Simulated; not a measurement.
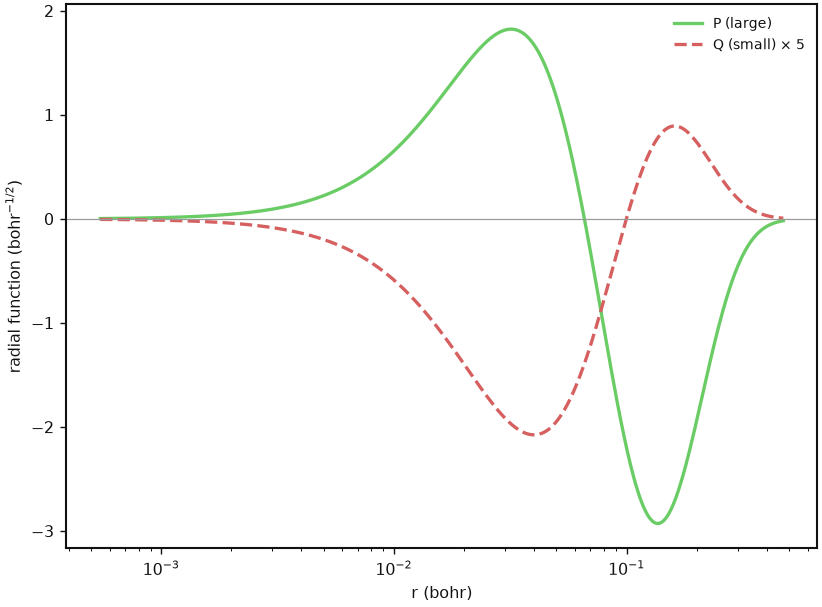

System: U⁷⁷⁺ (Z = 92, 15 electrons), configuration [Ne] 3s2 3p3 (3p1/2: 2, 3p3/2: 1). The calculation used the in-house radial solver at this level: Dirac Kohn-Sham, PBE, spin-unpolarised, spherical densities, finite nucleus.

The plot shows the large and small radial components of the 3p3/2 spinor.

### Read the plot.

The spinor has κ = −2: the large component has l = 1 and 1 radial node (r = 0.0659 bohr), the small one has l = 2. The small component carries 1.1 % of the norm; ⟨r⟩ = 0.143 bohr and the eigenvalue is −10.14 keV.

Cost: the run behind this took 0.06 s on one thread (processor not recorded).
